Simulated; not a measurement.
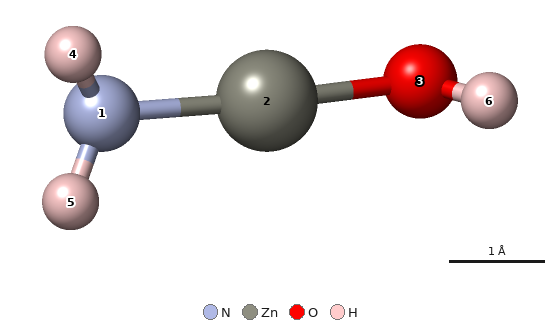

*The structure as given in the input (ball-and-stick view, seen at a tilt; atoms are numbered from 1 in the order of the input). Sticks mark near contacts.*

Bond lengths as drawn: H–N 1.01 Å, H–O 0.96 Å, N–Zn 1.81 Å and O–Zn 1.77 Å.

## ZnNH3O: single-point calculation

The run: single-point calculation of ZnNH3O, multiplicity 3. Method and program: HF/3-21G, UHF.

The geometry is that of the parent species in another charge or spin state. The geometry comes from this level: PBE0-D4/def2-TZVP.

The input:
```yaml
crystal:
  periodic: [false, false, false]
  atoms:
    - {symbol: N, position_ang: [-1.026300, 0.100300, -1.006000]}
    - {symbol: Zn, position_ang: [0.320200, -0.226600, 0.158100]}
    - {symbol: O, position_ang: [1.674700, -0.755000, 1.169800]}
    - {symbol: H, position_ang: [-0.917100, 0.915100, -1.594000]}
    - {symbol: H, position_ang: [-1.957200, 0.126500, -0.612900]}
    - {symbol: H, position_ang: [1.905600, -0.160300, 1.884900]}
basis:
  gaussian:
    orbitals: 3-21G-spherical.json
magnetization:
  spin_polarized: true
  initial_magnetization: 2
hamiltonian:
  xc: hf
accuracy: high
output:
  orbitals: {seedname: orbitals}
```

Hardware: 1 thread of AMD EPYC (Zen 5), 16 GiB of memory available, shared host.

Launched with:
```bash
dft run in.yaml --threads 1 --pin off --max-ram 2610MiB --events-out events.jsonl --progress --plain --runs-dir runs
```

What the program printed:
```
Functional definition: HF
  name "HF"
  exchange = exact_x
  correlation = 0
947 factors; integrals over basis functions are off by at most 4.4e-9 eV
mean field evaluation 1: about -51676.3092 eV, gradient 2.9e1 eV
mean field evaluation 2: about -51676.4037 eV, gradient 2.9e1 eV
mean field evaluation 4: about -51680.3973 eV, gradient 2.5e0 eV
mean field evaluation 8: about -51680.5887 eV, gradient 3.2e-1 eV
mean field evaluation 16: about -51680.5959 eV, gradient 2.1e-5 eV
mean field evaluation 32: about -51673.2916 eV, gradient 2.6e1 eV
mean field evaluation 64: about -51679.2860 eV, gradient 3.8e0 eV
mean field evaluation 96: about -51678.3939 eV, gradient 8.0e-1 eV
mean field evaluation 128: about -51679.7643 eV, gradient 4.3e-1 eV
mean field evaluation 160: about -51680.5928 eV, gradient 2.0e-1 eV
mean field -51680.59590981 eV, -1899.2268693195 hartree, gradient 6.1e-8 eV, S^2 2.011267; 1 other end points of the search recorded, 0 dependent functions left out
reference -51680.59590981 eV, -1899.2268693195 hartree; 25, 23 occupied and 26, 28 virtual orbitals, 947 factors
Total energy: -51680.59590981 eV, -1899.2268693195 hartree
```

Key numbers:

```tsv
quantity	value
outcome	converged
total energy	−1899.226869 hartree
basis functions	51
⟨S²⟩	2.011
SCF solution under orbital rotations	stable
HOMO (either spin)	−4.21 eV
LUMO (either spin)	−0.06 eV
wall time	0.92 s
peak memory	0.18 GiB
```
